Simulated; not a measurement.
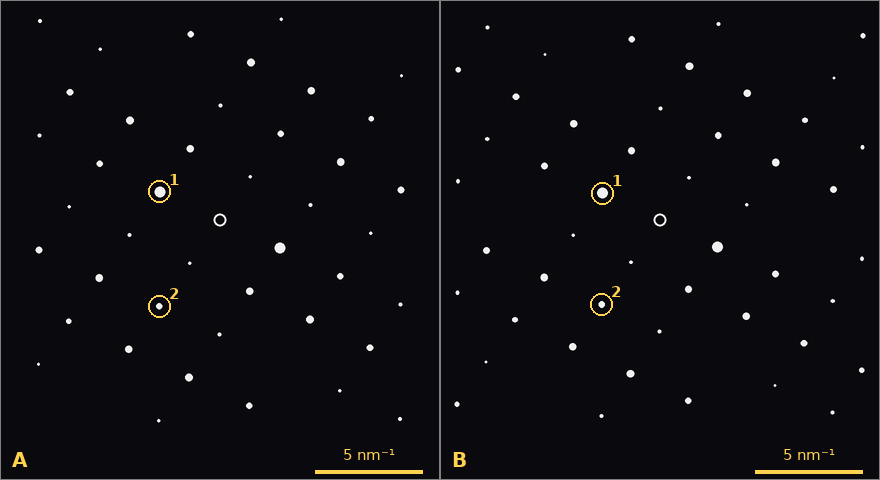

Kinematic electron diffraction patterns (120 kV, B = 0.5 Å², same scale) along [101] of the run's own cell, for the start and the end of one relaxation of K2Cd with the program, DFT, PAW plane waves, r2scan. k mesh 8×8×8. The start is a generated model structure, and the relaxation ends in the nearest stationary point of its symmetry, not necessarily the ground state. Spot 1 is -1 0 1 and spot 2 is 0 -2 0 in both.

Start structure:

```
Cd K
1.0
     0.00000    4.21077    0.00000
     4.21077    0.00000    0.00000
     2.10538    2.10538   -7.49107
Cd K
1 2
Direct
  0.00000 0.00000 0.00000
  0.37000 0.37000 0.26000
  0.63000 0.63000 0.74000
```

Question: Which pattern belongs to the start structure, and which to the relaxed one?

Answer: A is the start: its cell gives d(1) = 3.219 Å, d(2) = 2.027 Å and an angle of 80.0°. B is the relaxed structure, with d(1) = 3.359 Å (+4.3 %), d(2) = 2.085 Å (+2.9 %) and 80.6°.

Question: What did the relaxation do to the structure and the energy?

Answer: The volume changed by +12.5 % to 49.83 Å³ an atom; with the mean shift removed, the atoms moved by up to 0.03 Å relative to the cell; the space group stayed I4/mmm (No. 139); the free energy fell by 21 meV an atom. Relaxed cell: a = 4.319 Å, b = 4.319 Å, c = 8.576 Å, α = 75.42°, β = 75.42°, γ = 90.00°.

Timing: the run behind this (3 atoms in its input) took 2 min (wall time) on 2 threads (processor not recorded). Command: `dft run input.yaml --threads 2 --pin off --max-ram 3584MiB --backend cpu --events-out ev --progress --plain --runs-dir out`. The program was a development build.
